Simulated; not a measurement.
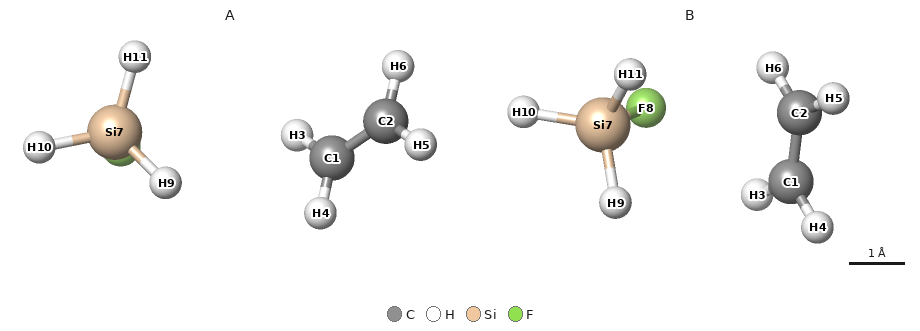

Two geometries of C$_{2}$H$_{7}$FSi (coarse preliminary run), drawn at one scale. One is the start of a relaxation, the other its converged end. The picture is a ball-and-stick view, seen face on.

These are results of RKS PBE-D4/def2-SVP, not measurements. Settings: force threshold 0.03 eV/Å; at most 250 steps.

Q: Which one is relaxed?

A: Structure B is the relaxed one. The largest move after the best rigid fit is that of H6, 1.64 Å. Largest moves by element: H 1.64 Å, F 1.43 Å, C 0.89 Å, Si 0.55 Å. Among the contacts that change: Si7–H10 1.454 → 1.503 Å, Si7–F8 1.608 → 1.646 Å, C1–C2 1.317 → 1.342 Å, C1–H3 1.078 → 1.102 Å. Among the angles between lasting bonds that change: F8–Si7–H9 105.0° → 109.0°, H9–Si7–H10 113.7° → 110.2°, F8–Si7–H10 104.8° → 107.4°. After 27 accepted moves (29 points after the start) the energy has fallen by 6.87 kcal/mol. The largest force component goes from 1.3 to 0.028 eV/Å. The line search rejected the trial steps at points 12, 18 of the run, counted from 0. The forces were under the threshold at step 19 (counted from 0), but the run went on from there.

Limits of the set-up: the start holds two separate molecules, 2.9 Å apart at their closest, whose relative position is a soft coordinate.

Cost: the run behind this (11 atoms in its input) took 16 s of wall time on 4 threads of Intel Xeon 6975P-C. Launch command: `dft run in.yaml --threads 4 --pin off --events-out ev --progress --plain --max-ram 9574MiB`. The host was shared with other jobs. The program was a development build.
